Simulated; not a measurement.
# Stretching a chain: zigzag Hf chain

Runs of a zigzag Hf chain, by PBE; each point is a run of its own. Spin–orbit coupling is left out.

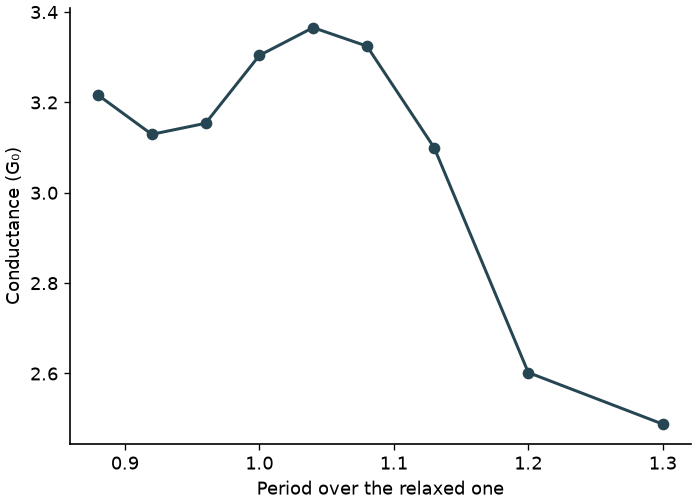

At the relaxed period the conductance is 3.30 G₀; squeezed to 0.88 of it the chain has 3.22 and drawn out to 1.30 it has 2.49. The atoms stay evenly spaced along the axis here, where a real chain might bend, pair up or break. The values count the open channels of a perfect chain, without contacts. Thermal smearing keeps some of them from being whole numbers.

```
Period over the relaxed one  Conductance (G₀)
                       0.88              3.22
                       0.92              3.13
                       0.96              3.15
                          1              3.30
                       1.04              3.37
                       1.08              3.32
                       1.13              3.10
                        1.2              2.60
                        1.3              2.49
```

Values given without a source come from calculations.

Wall times in the study that this comes from, which may hold more runs than are used here (SCF and transmission, PBE, spin-polarised, Hf, 2 atoms, cutoff 420 eV), all on 4 threads of Arm Neoverse V1, shared host:

| k-mesh | wall time |
| --- | --- |
| 1×1×32 | 2.9 min |
| 1×1×31 | 2.5 min |
| 1×1×30 | 2.3 min |
| 1×1×28 | 1.9 min |
| 1×1×27 | 1.8 min |
| 1×1×26 | 2 min |
| 1×1×25 | 1.8 min |
| 1×1×24 | 2.2 min |
| 1×1×22 | 2.1 min |
